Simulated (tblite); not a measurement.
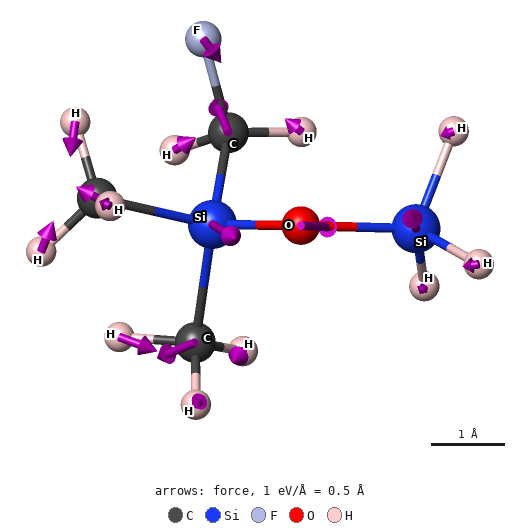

Starting geometry of C3H11FOSi2 with the computed forces as purple arrows. Style: ball-and-stick. Shown at a tilt.

Theory: tblite 0.8.0, GFN2-xTB geometry optimisation, gas phase. 

Question: What follows when this structure is relaxed?

Answer: It isn't relaxed: the largest force vector, on a Si atom, is 2.38 eV/Å. The final displacements have little in common with the starting forces (cosine between the two patterns 0.25). After 136 geometry steps the energy has fallen by 76.9 kJ/mol. The largest moves after the best rigid fit, 1.24 Å, are those of H atoms. Largest moves by element: H 1.24 Å, O 1.01 Å, C 0.46 Å, F 0.40 Å, Si 0.39 Å. Among the contacts that change: Si–Si 2.868 → 3.206 Å, O–Si 1.703 → 1.625 Å, C–Si 1.853 → 1.926 Å, C–H 1.132 → 1.085 Å. Bond angles that change, for instance: Si–O–Si 115.4° → 161.2°, O–Si–H 112.6° → 104.3°, Si–C–H 103.4° → 111.6°. Among other motions, groups turn about O–Si by about 110°, O–Si by about 105°, C–Si by about 45°. The run took 4 s on 1 thread of Intel(R) Xeon(R) Processor @ 2.50GHz (shared host).
